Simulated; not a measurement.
Run report: SiH₃, geometry relaxation

System: SiH₃, multiplicity 2.
Method: r2SCAN/def2-SVP, UKS.

Figures and captions count atoms from 1; the log counts them from 0 in places.

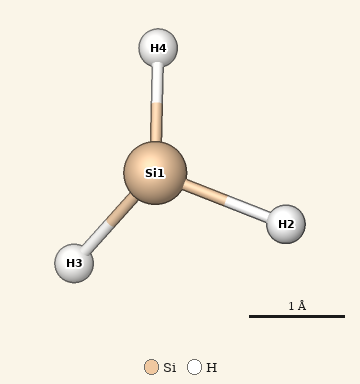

*The input geometry (ball-and-stick view, seen at a tilt; atoms are numbered from 1 in the order of the input).*

## Input file
```yaml
crystal:
  periodic: [false, false, false]
  atoms:
    - symbol: Si
      position_ang: [-0.550700, 1.050400, -0.152600]
    - symbol: H
      position_ang: [-1.525600, 1.227900, 0.951900]
    - symbol: H
      position_ang: [0.460600, 2.135800, -0.122800]
    - symbol: H
      position_ang: [-1.253300, 1.040400, -1.459500]
basis:
  gaussian:
    orbitals: def2-SVP
hamiltonian:
  xc: {name: r2SCAN}
magnetization:
  spin_polarized: true
  initial_magnetization: 1
relax: {}
```

Hardware: 1 thread of Arm Neoverse V2, 24 GiB of memory available, shared host.

Launch command:
```bash
dft run job.yaml --threads 1 --pin off --max-ram 3480MiB --events-out events.jsonl --progress --plain --runs-dir runs
```

## Output
```
The last accepted step is kept in runs//last_step.txt (removed where the run ends without a failure and the disk answers)
Functional definition: r2SCAN
  name "r2SCAN"
  parameter k0 = 0.174
  parameter k1 = 0.065
  parameter a1 = 4.9479
  exchange = r2scan_x(k0 = k0, k1 = k1, a1 = a1)
  correlation = r2scan_c
370 factors; their error is unknown
mean field evaluation 1: about -7921.0167 eV, gradient 6.5e0 eV
mean field evaluation 2: about -7921.3499 eV, gradient 2.7e0 eV
mean field evaluation 4: about -7921.4175 eV, gradient 1.0e-1 eV
mean field evaluation 8: about -7921.3839 eV, gradient 1.7e-2 eV
mean field -7921.38390037 eV, -291.1054890317 hartree, gradient 3.2e-5 eV, S^2 0.754176; 0 other end points of the search recorded, 0 dependent functions left out
the calculation of the forces begins
reference -7921.38390878 eV, -291.1054893408 hartree; 9, 8 occupied and 24, 25 virtual orbitals, 370 factors
relax step   1: F+E_penalty+E_count = -7921.38390037 eV  Δ(F+E_penalty+E_count) = +0.000e0 eV  max|allowed force component| = 1.868e-1 eV/Å  Δτ_max = 0.0000 Å  (24 SCF iters, accepted)
these checks for a lower state are left out or cut short: starts, cluster_reference, orbital_swaps, neighbouring_geometries, increment
370 factors; their error is unknown
mean field evaluation 16: about -7921.4208 eV, gradient 7.5e-1 eV
mean field -7921.39101980 eV, -291.1057506660 hartree, gradient 2.5e-5 eV, S^2 0.754583; 0 other end points of the search recorded, 0 dependent functions left out
the calculation of the forces begins
reference -7921.39102830 eV, -291.1057509782 hartree; 9, 8 occupied and 24, 25 virtual orbitals, 370 factors
relax step   2: F+E_penalty+E_count = -7921.39101980 eV  Δ(F+E_penalty+E_count) = -7.119e-3 eV  max|allowed force component| = 3.340e-2 eV/Å  Δτ_max = 0.0329 Å  (28 SCF iters, accepted)
these checks for a lower state are left out or cut short: starts, cluster_reference, orbital_swaps, neighbouring_geometries, increment
370 factors; their error is unknown
mean field -7921.39117860 eV, -291.1057565016 hartree, gradient 2.1e-5 eV, S^2 0.754515; 0 other end points of the search recorded, 0 dependent functions left out
the calculation of the forces begins
reference -7921.39118708 eV, -291.1057568135 hartree; 9, 8 occupied and 24, 25 virtual orbitals, 370 factors
relax step   3: F+E_penalty+E_count = -7921.39117860 eV  Δ(F+E_penalty+E_count) = -1.588e-4 eV  max|allowed force component| = 6.442e-3 eV/Å  Δτ_max = 0.0053 Å  (23 SCF iters, accepted)
370 factors; their error is unknown
mean field evaluation 32: about -7921.3724 eV, gradient 2.4e0 eV
```

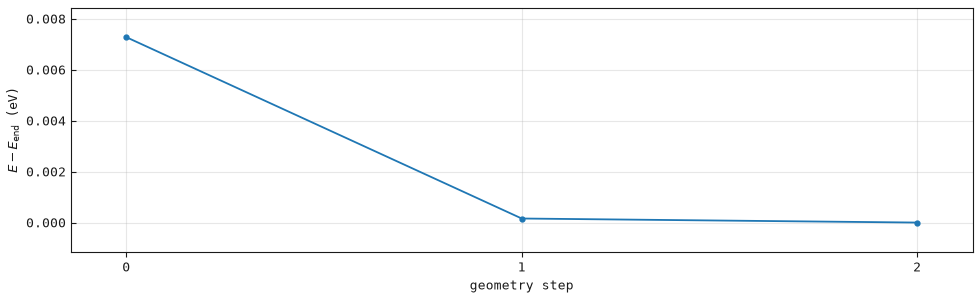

*Progress of the relaxation, step by step (the first geometry is step 0 here and step 1 in the log).*

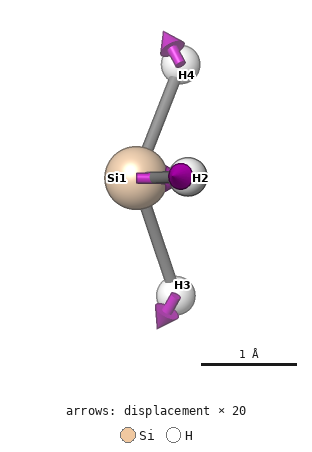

*The starting structure with the displacements as pink arrows, magnified 20 times (ball-and-stick view, seen at an oblique angle). The two geometries are laid on each other by the best rigid fit.*

The largest move after the best rigid fit is that of Si1, 0.028 Å. Largest moves by element: Si 0.028 Å, H 0.023 Å. Among the contacts that change: Si1–H2 1.484 → 1.492 Å. Over 2 geometry steps the energy falls by 0.007 eV. The largest force component goes from 0.19 to 0.0064 eV/Å. (Atoms are counted from 1 in the order of the input.)

```
mean field -7921.39117860 eV, -291.1057565016 hartree, gradient 2.1e-5 eV, S^2 0.754515; 1 other end points of the search recorded, 0 dependent functions left out
the calculation of the forces begins
reference -7921.39118708 eV, -291.1057568135 hartree; 9, 8 occupied and 24, 25 virtual orbitals, 370 factors
Total energy: -7921.39118708 eV, -291.1057568135 hartree
Atom 0 at    -0.563589     1.074607    -0.155926 Å, force     0.003383    -0.006442     0.000920 eV/Å
Atom 1 at    -1.532391     1.216292     0.970137 Å, force    -0.003517     0.001374     0.003384 eV/Å
Atom 2 at     0.483067     2.137574    -0.120400 Å, force     0.002810     0.004289    -0.000016 eV/Å
Atom 3 at    -1.256087     1.026027    -1.476812 Å, force    -0.002676     0.000778    -0.004289 eV/Å
Dipole moment:     0.004022    -0.007561     0.001040 e Å
```

## Trajectory as extended XYZ (Å, eV, eV/Å), 3 frames, from step=1 to step=3
```
4
Properties=species:S:1:pos:R:3:forces:R:3 step=1 energy=-7921.38390
Si   -0.5507    1.0504   -0.1526   -0.0240   0.0439  -0.0055
H    -1.5256    1.2279    0.9519   -0.1009  -0.0496   0.1701
H     0.4606    2.1358   -0.1228    0.1868   0.0823   0.0147
H    -1.2533    1.0404   -1.4595   -0.0619  -0.0767  -0.1793
4
Properties=species:S:1:pos:R:3:forces:R:3 step=2 energy=-7921.39102
Si   -0.5660    1.0792   -0.1566    0.0176  -0.0334   0.0047
H    -1.5327    1.2144    0.9721   -0.0036   0.0118  -0.0051
H     0.4858    2.1371   -0.1201   -0.0096   0.0092  -0.0018
H    -1.2560    1.0238   -1.4785   -0.0045   0.0124   0.0022
4
Properties=species:S:1:pos:R:3:forces:R:3 step=3 energy=-7921.39118
Si   -0.5636    1.0746   -0.1559    0.0034  -0.0064   0.0009
H    -1.5324    1.2163    0.9701   -0.0035   0.0014   0.0034
H     0.4831    2.1376   -0.1204    0.0028   0.0043   0.0000
H    -1.2561    1.0260   -1.4768   -0.0027   0.0008  -0.0043
```

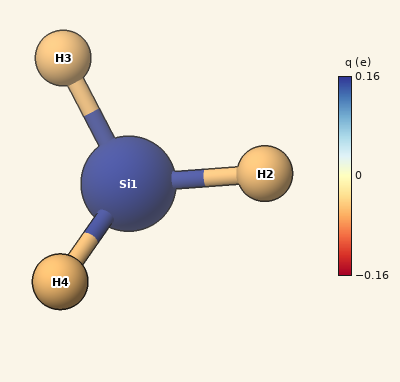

*Mulliken charges, as the colour of each atom (ball-and-stick view, seen at a tilt; atoms are numbered from 1 in the order of the input).*

By element: Si +0.15 and H −0.05 e.

## Results in brief

| quantity | value |
| --- | --- |
| outcome | converged |
| total energy | −291.105757 hartree |
| basis functions | 33 |
| largest force | 0.007 eV/Å |
| ⟨S²⟩ | 0.755 |
| SCF solution under orbital rotations | stable |
| dipole moment | 0.04 D |
| wall time | 4.2 s |
| peak memory | 0.11 GiB |
